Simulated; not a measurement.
**Run report: C2H6NO (charge +1), geometry relaxation (part 1 of 2)**

- system: C2H6NO, charge +1
- method: RKS B3LYP/6-31G*

The run did not end well. It belongs to a series of runs on one base structure; here: end point B relaxed.

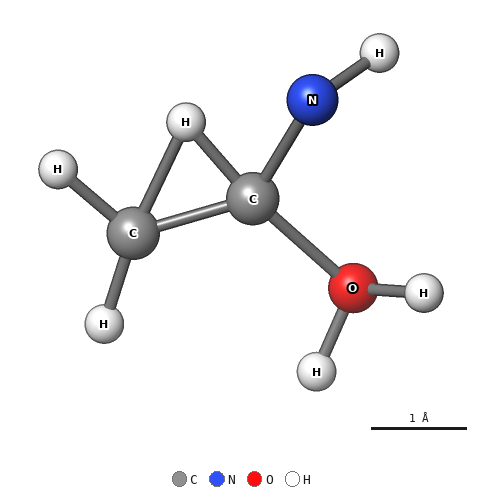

Fig. 1: The input geometry (ball-and-stick view, seen at a tilt). Bond lengths as drawn: C–C 1.32 Å, C–H 1.07 to 1.34 Å, C–N 1.36 Å, C–O 1.51 Å, H–N 1.01 Å and H–O 0.98 Å.

**What the run reported**

| quantity | value |
| --- | --- |
| outcome | not converged |
| hardware | 1 thread of Arm Neoverse V1, 24 GiB of memory available, shared host |
| wall time | 2.1 min |
| peak memory | 0.14 GiB |

**What went wrong**

The run did not converge: “geometry relaxation did not converge after 50 steps: max|allowed force component| = 9.76e-2 eV/Å (threshold 2.0e-2). Raise `relax.max_steps` over both its present limit and 50, loosen `relax.f_tol`, or start from a geometry closer to equilibrium …” Its last values are not results.

**Input file**
```yaml
crystal:
  periodic: [false, false, false]
  atoms:
    - { symbol: C, position_ang: [-1.1733, 0.64785, 0.22802] }
    - { symbol: C, position_ang: [-0.08197, -0.06365, 0.04424] }
    - { symbol: "N", position_ang: [0.16488, -1.31932, -0.40788] }
    - { symbol: O, position_ang: [1.2461, 0.62118, 0.25479] }
    - { symbol: H, position_ang: [-1.16456, 1.69862, 0.45026] }
    - { symbol: H, position_ang: [-2.1403, 0.18326, 0.17362] }
    - { symbol: H, position_ang: [-0.98805, -0.6692, 0.06486] }
    - { symbol: H, position_ang: [0.79749, -1.89537, 0.13337] }
    - { symbol: H, position_ang: [1.86994, 0.36307, -0.46025] }
    - { symbol: H, position_ang: [1.12754, 1.59308, 0.31205] }
total_charge: 1
basis:
  gaussian: { orbitals: "6-31G*" }
hamiltonian:
  xc: b3lyp
relax:
  f_tol: 0.02
  max_steps: 50
```

Command:
```bash
dft run input.yaml --threads 1 --pin off --max-ram 2048MiB --backend cpu --events-out ev --progress --plain --runs-dir out
```

**What the program printed**
```
The last accepted step is kept in [file] (removed where the run ends without a failure and the disk answers)
Engine: dft, aarch64-unknown-linux-gnu
Functional definition: B3LYP
  parameter a0 = 0.2
  parameter ax = 0.72
  parameter ac = 0.81
  exchange = (1 - a0 - ax)*slater_x + ax*b88_x + a0*exact_x
  correlation = (1 - ac)*vwn_rpa_c + ac*lyp_c
831 factors; integrals over basis functions are off by at most 4.8e-4 eV
mean field evaluation 1: about -5681.5302 eV, gradient 7.9e1 eV
mean field evaluation 2: about -5669.8842 eV, gradient 1.0e2 eV
mean field evaluation 4: about -5694.0596 eV, gradient 5.9e0 eV
mean field evaluation 8: about -5694.1258 eV, gradient 2.6e-1 eV
mean field evaluation 16: about -5694.1259 eV, gradient 9.4e-6 eV
mean field -5694.12592743 eV, -209.2552682160 hartree, gradient 9.4e-6 eV, S^2 0.000000; 0 other end points of the search recorded, 0 dependent functions left out
the calculation of the forces begins
reference -5694.12610892 eV, -209.2552748853 hartree; 16, 16 occupied and 56, 56 virtual orbitals, 831 factors
relax step   1: F+E_penalty+E_count = -5694.12592743 eV  Δ(F+E_penalty+E_count) = +0.000e0 eV  max|allowed force component| = 6.853e0 eV/Å  Δτ_max = 0.0000 Å  (26 SCF iters, accepted)
these checks for a lower state are left out or cut short: starts, cluster_reference, orbital_swaps, neighbouring_geometries, increment
831 factors; integrals over basis functions are off by at most 5.3e-4 eV
mean field -5695.43729597 eV, -209.3034601209 hartree, gradient 2.4e-5 eV, S^2 0.000000; 0 other end points of the search recorded, 0 dependent functions left out
[... from here on the field's lines of each further geometry are left out, up to the last ...]
relax step   2: F+E_penalty+E_count = -5695.43729597 eV  Δ(F+E_penalty+E_count) = -1.311e0 eV  max|allowed force component| = 5.483e0 eV/Å  Δτ_max = 0.1966 Å  (29 SCF iters, accepted)
relax step   3: F+E_penalty+E_count = -5696.69591978 eV  Δ(F+E_penalty+E_count) = -1.259e0 eV  max|allowed force component| = 4.543e0 eV/Å  Δτ_max = 0.1948 Å  (29 SCF iters, accepted)
relax step   4: F+E_penalty+E_count = -5697.93073534 eV  Δ(F+E_penalty+E_count) = -1.235e0 eV  max|allowed force component| = 4.078e0 eV/Å  Δτ_max = 0.1952 Å  (31 SCF iters, accepted)
relax step   5: F+E_penalty+E_count = -5698.78468511 eV  Δ(F+E_penalty+E_count) = -8.539e-1 eV  max|allowed force component| = 2.081e0 eV/Å  Δτ_max = 0.1908 Å  (28 SCF iters, accepted)
relax step   6: F+E_penalty+E_count = -5699.27158506 eV  Δ(F+E_penalty+E_count) = -4.869e-1 eV  max|allowed force component| = 1.373e0 eV/Å  Δτ_max = 0.1997 Å  (27 SCF iters, accepted)
relax step   7: F+E_penalty+E_count = -5699.53938465 eV  Δ(F+E_penalty+E_count) = -2.678e-1 eV  max|allowed force component| = 7.230e-1 eV/Å  Δτ_max = 0.1995 Å  (27 SCF iters, accepted)
relax step   8: F+E_penalty+E_count = -5699.69001863 eV  Δ(F+E_penalty+E_count) = -1.506e-1 eV  max|allowed force component| = 5.845e-1 eV/Å  Δτ_max = 0.1992 Å  (28 SCF iters, accepted)
relax step   9: F+E_penalty+E_count = -5699.75701152 eV  Δ(F+E_penalty+E_count) = -6.699e-2 eV  max|allowed force component| = 6.887e-1 eV/Å  Δτ_max = 0.1994 Å  (27 SCF iters, accepted)
relax step  10: F+E_penalty+E_count = -5699.75904702 eV  Δ(F+E_penalty+E_count) = -2.036e-3 eV  max|allowed force component| = 7.257e-1 eV/Å  Δτ_max = 0.1569 Å  (28 SCF iters, accepted)
relax step  11: F+E_penalty+E_count = -5699.78934580 eV  Δ(F+E_penalty+E_count) = -3.030e-2 eV  max|allowed force component| = 5.531e-1 eV/Å  Δτ_max = 0.1997 Å  (28 SCF iters, accepted)
relax step  12: F+E_penalty+E_count = -5699.80967663 eV  Δ(F+E_penalty+E_count) = -2.033e-2 eV  max|allowed force component| = 1.804e-1 eV/Å  Δτ_max = 0.1013 Å  (24 SCF iters, accepted)
relax step  13: F+E_penalty+E_count = -5699.81212414 eV  Δ(F+E_penalty+E_count) = -2.448e-3 eV  max|allowed force component| = 1.696e-1 eV/Å  Δτ_max = 0.0226 Å  (25 SCF iters, accepted)
relax step  14: F+E_penalty+E_count = -5699.81569653 eV  Δ(F+E_penalty+E_count) = -3.572e-3 eV  max|allowed force component| = 1.737e-1 eV/Å  Δτ_max = 0.0310 Å  (24 SCF iters, accepted)
relax step  15: F+E_penalty+E_count = -5699.82095928 eV  Δ(F+E_penalty+E_count) = -5.263e-3 eV  max|allowed force component| = 2.030e-1 eV/Å  Δτ_max = 0.0441 Å  (26 SCF iters, accepted)
relax step  16: F+E_penalty+E_count = -5699.82815625 eV  Δ(F+E_penalty+E_count) = -7.197e-3 eV  max|allowed force component| = 3.598e-1 eV/Å  Δτ_max = 0.0490 Å  (24 SCF iters, accepted)
relax step  17: F+E_penalty+E_count = -5699.77422055 eV  Δ(F+E_penalty+E_count) = +5.394e-2 eV  max|allowed force component| = 2.822e0 eV/Å  Δτ_max = 0.1925 Å  (27 SCF iters, rejected (line search))
relax step  18: F+E_penalty+E_count = -5699.85276357 eV  Δ(F+E_penalty+E_count) = -2.461e-2 eV  max|allowed force component| = 1.129e0 eV/Å  Δτ_max = 0.0960 Å  (28 SCF iters, accepted)
relax step  19: F+E_penalty+E_count = -5699.86932734 eV  Δ(F+E_penalty+E_count) = -1.656e-2 eV  max|allowed force component| = 1.430e0 eV/Å  Δτ_max = 0.0965 Å  (27 SCF iters, accepted)
relax step  20: F+E_penalty+E_count = -5699.88561494 eV  Δ(F+E_penalty+E_count) = -1.629e-2 eV  max|allowed force component| = 9.628e-1 eV/Å  Δτ_max = 0.0498 Å  (26 SCF iters, accepted)
relax step  21: F+E_penalty+E_count = -5699.94636071 eV  Δ(F+E_penalty+E_count) = -6.075e-2 eV  max|allowed force component| = 3.588e-1 eV/Å  Δτ_max = 0.1669 Å  (28 SCF iters, accepted)
relax step  22: F+E_penalty+E_count = -5699.97804890 eV  Δ(F+E_penalty+E_count) = -3.169e-2 eV  max|allowed force component| = 1.058e0 eV/Å  Δτ_max = 0.1951 Å  (30 SCF iters, accepted)
relax step  23: F+E_penalty+E_count = -5699.99542730 eV  Δ(F+E_penalty+E_count) = -1.738e-2 eV  max|allowed force component| = 7.279e-1 eV/Å  Δτ_max = 0.0472 Å  (26 SCF iters, accepted)
relax step  24: F+E_penalty+E_count = -5700.05820399 eV  Δ(F+E_penalty+E_count) = -6.278e-2 eV  max|allowed force component| = 2.368e-1 eV/Å  Δτ_max = 0.2000 Å  (30 SCF iters, accepted)
relax step  25: F+E_penalty+E_count = -5700.07795983 eV  Δ(F+E_penalty+E_count) = -1.976e-2 eV  max|allowed force component| = 2.710e-1 eV/Å  Δτ_max = 0.0900 Å  (29 SCF iters, accepted)
relax step  26: F+E_penalty+E_count = -5699.97038623 eV  Δ(F+E_penalty+E_count) = +1.076e-1 eV  max|allowed force component| = 1.922e0 eV/Å  Δτ_max = 0.1965 Å  (30 SCF iters, rejected (line search))
relax step  27: F+E_penalty+E_count = -5700.08915195 eV  Δ(F+E_penalty+E_count) = -1.119e-2 eV  max|allowed force component| = 1.220e-1 eV/Å  Δτ_max = 0.0983 Å  (29 SCF iters, accepted)
relax step  28: F+E_penalty+E_count = -5700.09378648 eV  Δ(F+E_penalty+E_count) = -4.635e-3 eV  max|allowed force component| = 7.173e-2 eV/Å  Δτ_max = 0.0832 Å  (25 SCF iters, accepted)
relax step  29: F+E_penalty+E_count = -5700.08034382 eV  Δ(F+E_penalty+E_count) = +1.344e-2 eV  max|allowed force component| = 9.179e-1 eV/Å  Δτ_max = 0.1449 Å  (29 SCF iters, rejected (line search))
relax step  30: F+E_penalty+E_count = -5700.09693303 eV  Δ(F+E_penalty+E_count) = -3.147e-3 eV  max|allowed force component| = 7.652e-2 eV/Å  Δτ_max = 0.0723 Å  (25 SCF iters, accepted)
relax step  31: F+E_penalty+E_count = -5700.09916509 eV  Δ(F+E_penalty+E_count) = -2.232e-3 eV  max|allowed force component| = 1.409e-2 eV/Å  Δτ_max = 0.0690 Å  (25 SCF iters, accepted)
relax step  32: F+E_penalty+E_count = -5700.09732027 eV  Δ(F+E_penalty+E_count) = +1.845e-3 eV  max|allowed force component| = 2.086e-1 eV/Å  Δτ_max = 0.1099 Å  (28 SCF iters, rejected (line search))
relax step  33: F+E_penalty+E_count = -5700.09961166 eV  Δ(F+E_penalty+E_count) = -4.466e-4 eV  max|allowed force component| = 6.184e-2 eV/Å  Δτ_max = 0.0533 Å  (25 SCF iters, accepted)
relax step  34: F+E_penalty+E_count = -5700.09884007 eV  Δ(F+E_penalty+E_count) = +7.716e-4 eV  max|allowed force component| = 1.335e-1 eV/Å  Δτ_max = 0.0538 Å  (26 SCF iters, rejected (line search))
relax step  35: F+E_penalty+E_count = -5700.10073980 eV  Δ(F+E_penalty+E_count) = -1.128e-3 eV  max|allowed force component| = 3.164e-2 eV/Å  Δτ_max = 0.0269 Å  (25 SCF iters, accepted)
relax step  36: F+E_penalty+E_count = -5700.10108763 eV  Δ(F+E_penalty+E_count) = -3.478e-4 eV  max|allowed force component| = 3.028e-2 eV/Å  Δτ_max = 0.0204 Å  (26 SCF iters, accepted)
relax step  37: F+E_penalty+E_count = -5700.10167959 eV  Δ(F+E_penalty+E_count) = -5.920e-4 eV  max|allowed force component| = 3.857e-2 eV/Å  Δτ_max = 0.0417 Å  (25 SCF iters, accepted)
relax step  38: F+E_penalty+E_count = -5700.10237039 eV  Δ(F+E_penalty+E_count) = -6.908e-4 eV  max|allowed force component| = 5.818e-2 eV/Å  Δτ_max = 0.0605 Å  (26 SCF iters, accepted)
relax step  39: F+E_penalty+E_count = -5700.10349918 eV  Δ(F+E_penalty+E_count) = -1.129e-3 eV  max|allowed force component| = 1.246e-1 eV/Å  Δτ_max = 0.0940 Å  (27 SCF iters, accepted)
relax step  40: F+E_penalty+E_count = -5700.10477681 eV  Δ(F+E_penalty+E_count) = -1.278e-3 eV  max|allowed force component| = 2.612e-1 eV/Å  Δτ_max = 0.1388 Å  (29 SCF iters, accepted)
relax step  41: F+E_penalty+E_count = -5700.06953896 eV  Δ(F+E_penalty+E_count) = +3.524e-2 eV  max|allowed force component| = 7.333e-1 eV/Å  Δτ_max = 0.1959 Å  (29 SCF iters, rejected (line search))
relax step  42: F+E_penalty+E_count = -5700.11259850 eV  Δ(F+E_penalty+E_count) = -7.822e-3 eV  max|allowed force component| = 1.266e-1 eV/Å  Δτ_max = 0.0979 Å  (27 SCF iters, accepted)
relax step  43: F+E_penalty+E_count = -5700.11885338 eV  Δ(F+E_penalty+E_count) = -6.255e-3 eV  max|allowed force component| = 1.296e-1 eV/Å  Δτ_max = 0.0975 Å  (26 SCF iters, accepted)
relax step  44: F+E_penalty+E_count = -5700.12648790 eV  Δ(F+E_penalty+E_count) = -7.635e-3 eV  max|allowed force component| = 2.391e-1 eV/Å  Δτ_max = 0.1463 Å  (28 SCF iters, accepted)
relax step  45: F+E_penalty+E_count = -5700.12198727 eV  Δ(F+E_penalty+E_count) = +4.501e-3 eV  max|allowed force component| = 5.267e-1 eV/Å  Δτ_max = 0.1947 Å  (29 SCF iters, rejected (line search))
relax step  46: F+E_penalty+E_count = -5700.13635092 eV  Δ(F+E_penalty+E_count) = -9.863e-3 eV  max|allowed force component| = 1.199e-1 eV/Å  Δτ_max = 0.0974 Å  (25 SCF iters, accepted)
relax step  47: F+E_penalty+E_count = -5700.14259938 eV  Δ(F+E_penalty+E_count) = -6.248e-3 eV  max|allowed force component| = 1.355e-1 eV/Å  Δτ_max = 0.0975 Å  (26 SCF iters, accepted)
relax step  48: F+E_penalty+E_count = -5700.14471908 eV  Δ(F+E_penalty+E_count) = -2.120e-3 eV  max|allowed force component| = 3.642e-1 eV/Å  Δτ_max = 0.1463 Å  (28 SCF iters, accepted)
the calculation of the forces begins
reference -5700.14406332 eV, -209.4764306305 hartree; 16, 16 occupied and 56, 56 virtual orbitals, 824 factors
relax step  49: F+E_penalty+E_count = -5700.14385232 eV  Δ(F+E_penalty+E_count) = +8.668e-4 eV  max|allowed force component| = 3.065e-1 eV/Å  Δτ_max = 0.0387 Å  (26 SCF iters, rejected (line search))
these checks for a lower state are left out or cut short: starts, cluster_reference, orbital_swaps, neighbouring_geometries, increment
824 factors; integrals over basis functions are off by at most 4.4e-4 eV
mean field -5700.14924207 eV, -209.4766209461 hartree, gradient 7.6e-5 eV, S^2 0.000000; 0 other end points of the search recorded, 0 dependent functions left out
the calculation of the forces begins
reference -5700.14945286 eV, -209.4766286925 hartree; 16, 16 occupied and 56, 56 virtual orbitals, 824 factors
relax step  50: F+E_penalty+E_count = -5700.14924207 eV  Δ(F+E_penalty+E_count) = -4.523e-3 eV  max|allowed force component| = 9.765e-2 eV/Å  Δτ_max = 0.0194 Å  (25 SCF iters, accepted)
```

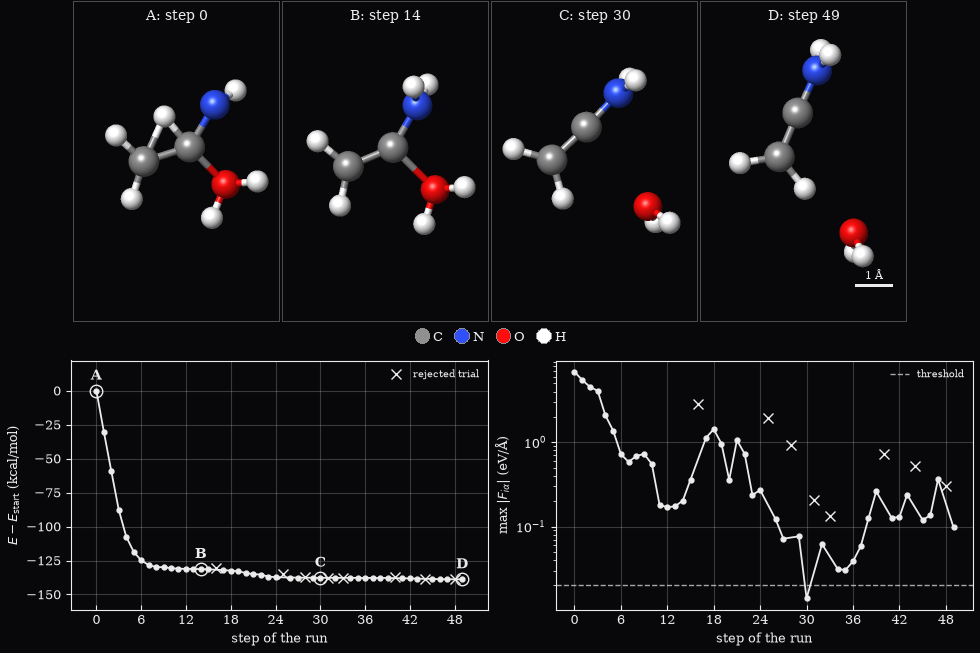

Fig. 2: Frames of the relaxation (ball-and-stick view, seen at a tilt) above the curves, on which the letters mark them (the first geometry is step 0 here and step 1 in the log).

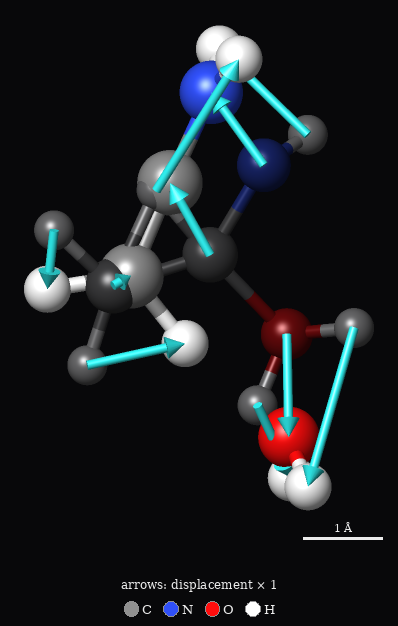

Fig. 3: Start (faint) and end (solid) with the displacements as teal arrows, at true length (ball-and-stick view, seen at a tilt). The two geometries are laid on each other by the best rigid fit. The relaxation stopped without meeting its thresholds, so the last structure isn't shown to be converged. After 49 geometry steps the energy has fallen by 138.9 kcal/mol. Largest force component: 6.9 eV/Å at the start, 0.098 eV/Å at the end. The line search rejected the trial steps at points 16, 25, 28, 31, 33, 40, 44, 48 (counted from 0) and went back. H9 moves most after the best rigid fit: 2.15 Å. By element the largest moves are H 2.15 Å, O 1.33 Å, N 1.15 Å, C 1.06 Å. Among the contacts that change: C2–O4 1.509 → 3.613 Å, C1–H7 1.340 → 3.212 Å, C2–H7 1.090 → 2.006 Å, N3–H7 1.405 → 1.025 Å. New bonds form: N3–H7 (1.41 → 1.02 Å). Bonds break: C2–H7 (1.09 → 2.01 Å), C2–O4 (1.51 → 3.61 Å). Among the angles that change: C1–C2–N3 134.2° → 178.1°, H9–O4–H10 112.3° → 104.8°, C2–C1–H5 123.5° → 118.6°. (Atoms are counted from 1 in the order of the input.)
